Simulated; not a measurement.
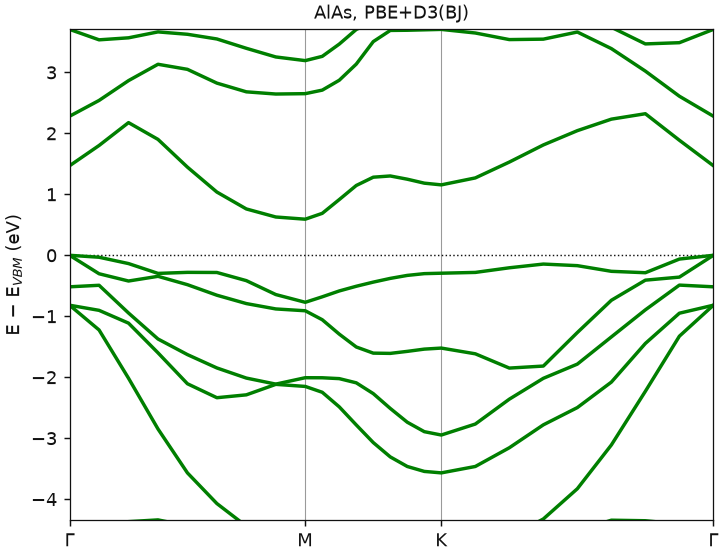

Band structure. Energies are counted from the top of the valence band.

Calculation on AlAs (slab), 4 atoms in the cell, honeycomb type, bilayer, upper layer shifted by (0.333, 0.667).

Method: DFT PBE+D3(BJ), scalar-relativistic, plane waves, PAW, no spin polarisation, 12×12×1 k mesh, Gaussian smearing of 0.02 eV.

Metal, semiconductor or insulator, and what is the gap?

Answer. A semiconductor. The gap along this path is 0.59 eV and indirect, from the valence-band top at Γ to the conduction-band bottom at M; the smallest direct gap is 1.18 eV, between Γ and M.

How many bands meet at the valence-band top?

Answer. Two bands meet at the valence-band top at Γ: it is doubly degenerate (spin aside).

What are the direct gaps at Γ, K and M?

Answer. The direct gaps are 1.47 eV at Γ, 1.45 eV at K and 1.36 eV at M.

How much do the top valence band and the lowest conduction band disperse along the path?

Answer. The top valence band spans 0.8 eV and the lowest conduction band 1.7 eV.

Run time: the PBE+D3(BJ) relaxation behind this (4 atoms in its input) took 93 s (wall time) on one thread of AMD EPYC 9R45 (Zen 5), with a peak memory of 0.68 GiB. The host was shared with other jobs. The program was a development build.
